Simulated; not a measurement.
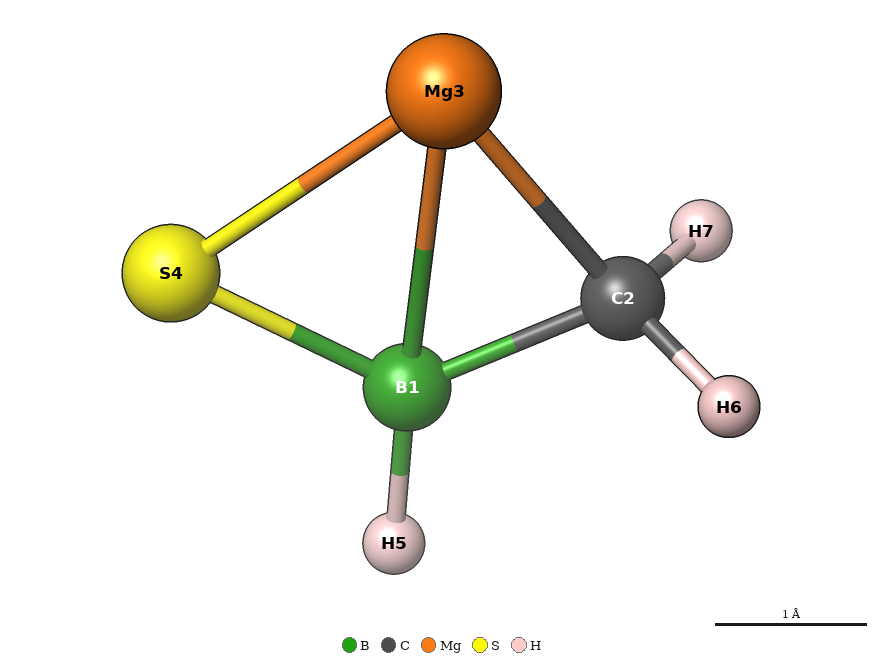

Orthographic view. Depth is shown by fading: the farther an atom, the more it takes the colour of the background. The computed structure is the end point of a PBE-D4/def2-SVP optimisation. No frequency run is at hand to confirm it as a minimum.

Give the geometry as a Z-matrix, atoms in numerical order, with these reference atoms: 2 to 1; 3 to 2, 1; 4 to 1, 2, 3; 5 to 1, 2, 3; 6 to 2, 1, 5; 7 to 2, 6, 1.

```
B  
C    1   1.589
Mg   2   2.107   1    81.6
S    1   1.803   2   124.2   3     4.6
H    1   1.227   2   120.0   3  -175.3
H    2   1.109   1   115.5   5   -51.4
H    2   1.113   6   107.4   1  -126.6
```

Time and hardware: the run behind this (7 atoms in its input) took 30 s of wall time on 2 threads of Intel Xeon 6975P-C. The host was shared, so the time is rough. The program was a development build.
